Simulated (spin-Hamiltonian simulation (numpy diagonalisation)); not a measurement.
# A muon bound to an electron: polarisation and precession

Computed from the exact levels of a muon and an electron spin that couple to one another. The muon's hyperfine coupling is 3370 MHz along its axis and 1780 MHz across it; the field makes 0° with the axis. In the right-hand plot larger points have a larger amplitude, and those under 0.02 are left out.

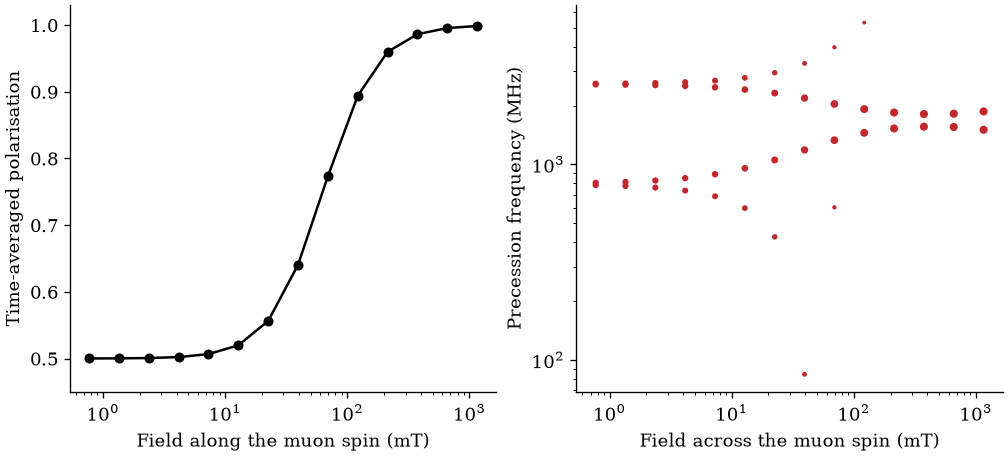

At the lowest field the muon keeps 50 % of its polarisation on average; at 1155 mT along its spin it keeps 100 %. The field decouples it from the electron. At 1155 mT across the spin two frequencies remain, 1504.1 and 1865.9 MHz. Their sum, 3370 MHz, is the coupling for this field direction, √(A∥² cos²θ + A⊥² sin²θ).
